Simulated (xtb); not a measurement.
# C3H7BF− (SMILES [BH3-]/C(C)=C\F): GFN2-xTB

Aim: the vertical singlet–triplet gap of C3H7BF− at GFN2-xTB, from 2 runs. 

The calculation is run with xtb 6.7.1.

3 further runs of the same task are left out: 3 set aside as unsound or not needed.

## 1. Starting point

C3H7BF− has 12 atoms, charge -1, and is taken as a singlet. As SMILES, `[BH3-]/C(C)=C\F`. The coordinates come from a GFN2-xTB relaxation.

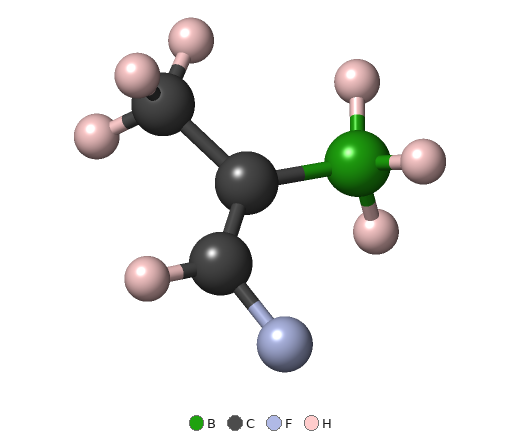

Viewed from a chosen angle; boron green, carbon dark grey, fluorine light blue, hydrogen pink.

## 2. Energy and gradient at GFN2-xTB

mol.coord

```
$coord
     -2.797985191905     -0.776356183780      0.028723837094  b
      0.095733525474      0.286898220241     -0.151593829717  c
      2.229744546230     -1.210993192444      1.028672415940  c
      0.807234308656      2.406906370413     -1.264453544510  c
     -0.819952165475      4.057997880021     -2.454962105763  f
     -4.108963793603      0.748350442613      1.144096887632  h
     -2.821342206805     -2.787100369427      1.176732457804  h
     -3.631713460828     -1.101389077216     -2.089432381476  h
      3.616179912084     -1.789381667408     -0.391778020157  h
      1.478370541817     -2.900313861553      1.923325455122  h
      3.229164001761     -0.105201053358      2.461198201974  h
      2.723529982594      3.170582491897     -1.410548271204  h
$end
```

The run is started by

```sh
$ xtb -c -1 --json --grad -P 1 -- mol.coord | tee out.txt
```

The program printed, cut to the lines that bear on the results:

```text
* xtb version 6.7.1
[...]
          :  # basis functions                  27          :
[...]
          :  # electrons                        30          :
[...]
          :  Hamiltonian                  GFN2-xTB          :
[...]
          :  net charge                         -1          :
          :  unpaired electrons                  0          :
[...]
   *** convergence criteria satisfied after 12 iterations ***
[...]
         ::                     SUMMARY                     ::
         :::::::::::::::::::::::::::::::::::::::::::::::::::::
         :: total energy             -16.126057586537 Eh    ::
         :: gradient norm              0.000596043656 Eh/a0 ::
         :: HOMO-LUMO gap              4.392876603167 eV    ::
         ::.................................................::
         :: SCC energy               -16.298421610386 Eh    ::
         :: -> isotropic ES            0.156097199406 Eh    ::
         :: -> anisotropic ES          0.019416921622 Eh    ::
         :: -> anisotropic XC          0.003073500896 Eh    ::
         :: -> dispersion             -0.008635882963 Eh    ::
         :: repulsion energy           0.172364023849 Eh    ::
         :: add. restraining           0.000000000000 Eh    ::
         :: total charge              -1.000000000000 e     ::
         :::::::::::::::::::::::::::::::::::::::::::::::::::::
[...]
        15        2.0000           -0.1654105              -4.5010 (HOMO)
        16                         -0.0039752              -0.1082 (LUMO)
[...]
     #   Z          covCN         q      C6AA      α(0)
     1   5 b        3.636     0.182    19.231     7.150
     2   6 c        2.847    -0.093    30.328     9.026
     3   6 c        3.768    -0.079    22.043     6.691
     4   6 c        2.707     0.075    26.303     8.395
     5   9 f        0.783    -0.295    12.260     4.136
     6   1 h        0.917    -0.240    14.423     5.940
     7   1 h        0.912    -0.271    18.174     6.669
     8   1 h        0.917    -0.240    14.428     5.941
     9   1 h        0.924    -0.008     3.199     2.797
    10   1 h        0.925     0.023     2.681     2.561
    11   1 h        0.924    -0.009     3.212     2.803
    12   1 h        0.924    -0.046     3.984     3.121
[...]
     #   Z sym  total        # sym  WBO       # sym  WBO       # sym  WBO
 ---------------------------------------------------------------------------
     1   5 b    3.623 --     7 h    0.912     8 h    0.908     6 h    0.908
                             2 c    0.853
     2   6 c    3.837 --     4 c    1.875     3 c    1.005     1 b    0.853
     3   6 c    3.993 --     2 c    1.005    10 h    0.987    11 h    0.981
                             9 h    0.981
     4   6 c    3.816 --     2 c    1.875    12 h    0.952     5 f    0.901
     5   9 f    1.004 --     4 c    0.901
     6   1 h    0.942 --     1 b    0.908
     7   1 h    0.926 --     1 b    0.912
     8   1 h    0.942 --     1 b    0.908
     9   1 h    1.000 --     3 c    0.981
    10   1 h    0.999 --     3 c    0.987
    11   1 h    1.000 --     3 c    0.981
[...]
molecular dipole:
                 x           y           z       tot (Debye)
 q only:        2.088      -0.443       0.566
   full:        2.553      -0.366       0.591       6.724
molecular quadrupole (traceless):
[...]
          | TOTAL ENERGY              -16.126057586537 Eh   |
          | GRADIENT NORM               0.000596043656 Eh/α |
          | HOMO-LUMO GAP               4.392876603167 eV   |
           -------------------------------------------------
[...]
```

Standard error:

```text
normal termination of xtb
```

Run time: 0.029 s. Hardware: 1 thread of Intel Xeon Platinum 8488C (Sapphire Rapids), shared host.

## 3. The triplet at the same level

mol.xyz

```xyz
12
start
B     -1.48063000    -0.41083000     0.01520000
C      0.05066000     0.15182000    -0.08022000
C      1.17993000    -0.64083000     0.54435000
C      0.42717000     1.27368000    -0.66912000
F     -0.43390000     2.14740000    -1.29911000
H     -2.17437000     0.39601000     0.60543000
H     -1.49299000    -1.47487000     0.62270000
H     -1.92182000    -0.58283000    -1.10568000
H      1.91360000    -0.94690000    -0.20732000
H      0.78232000    -1.53478000     1.01778000
H      1.70880000    -0.05567000     1.30241000
H      1.44123000     1.67780000    -0.74643000
```

The run is started by

```sh
$ xtb mol.xyz -c -1 -u 2 --grad --gfn2 --json > out.txt
```

The program printed, cut to the lines that bear on the results:

```text
* xtb version 6.7.1
[...]
          :  # basis functions                  27          :
[...]
          :  # electrons                        30          :
[...]
          :  Hamiltonian                  GFN2-xTB          :
[...]
          :  net charge                         -1          :
          :  unpaired electrons                  2          :
[...]
   *** convergence criteria satisfied after 13 iterations ***
[...]
         ::                     SUMMARY                     ::
         :::::::::::::::::::::::::::::::::::::::::::::::::::::
         :: total energy             -15.945283941167 Eh    ::
         :: gradient norm              0.273636218792 Eh/a0 ::
         :: HOMO-LUMO gap              5.577983411523 eV    ::
         ::.................................................::
         :: SCC energy               -16.117647965020 Eh    ::
         :: -> isotropic ES            0.151751214314 Eh    ::
         :: -> anisotropic ES          0.017492453421 Eh    ::
         :: -> anisotropic XC          0.002610082285 Eh    ::
         :: -> dispersion             -0.008033014710 Eh    ::
         :: repulsion energy           0.172364023853 Eh    ::
         :: add. restraining           0.000000000000 Eh    ::
         :: total charge              -1.000000000000 e     ::
         :::::::::::::::::::::::::::::::::::::::::::::::::::::
[...]
        16        1.0000            0.0261920               0.7127 (HOMO)
        17                          0.2311791               6.2907 (LUMO)
[...]
molecular dipole:
                 x           y           z       tot (Debye)
 q only:        1.300      -0.496       0.479
   full:        1.635      -0.446       0.501       4.492
molecular quadrupole (traceless):
[...]
          | TOTAL ENERGY              -15.945283941167 Eh   |
          | GRADIENT NORM               0.273636218792 Eh/α |
          | HOMO-LUMO GAP               5.577983411523 eV   |
           -------------------------------------------------
[...]
```

Standard error:

```text
normal termination of xtb
```

Run time: 0.029 s. Hardware: 1 thread of Intel Xeon Platinum 8488C (Sapphire Rapids), shared host.

## 4. Results

Level: GFN2-xTB.

| quantity | value |
| --- | --- |
| singlet: total energy | -16.12606 Eh |
| singlet: HOMO energy | -4.50 eV |
| singlet: LUMO energy | -0.11 eV |
| singlet: HOMO–LUMO gap | 4.39 eV |
| singlet: dispersion energy | -22.67 kJ/mol |
| singlet: largest force on an atom | 0.020 eV/Å |
| singlet: mean polarisability (D4 model) | 65.2 bohr³ |
| triplet: total energy | -15.94528 Eh |
| triplet: HOMO energy (partly filled) | 0.71 eV |
| triplet: LUMO energy | 6.29 eV |
| triplet: dispersion energy | -21.09 kJ/mol |
| triplet: largest force on an atom | 10.380 eV/Å |
| triplet: mean polarisability (D4 model) | 63.1 bohr³ |
| vertical energy of the triplet above the singlet | 4.919 eV |

What this shows: The method runs without spin polarisation, so open shells lack the exchange term that lowers high spin: such gaps come out too high and can have the wrong sign. At this shape the triplet lies 4.92 eV (475 kJ/mol) above the singlet. For an anion a state so high probably lies above electron detachment. The HOMO (triplet) lies at positive energy, 0.71 eV: the electron is unbound at this level or held by a compact basis; values depend on the basis.
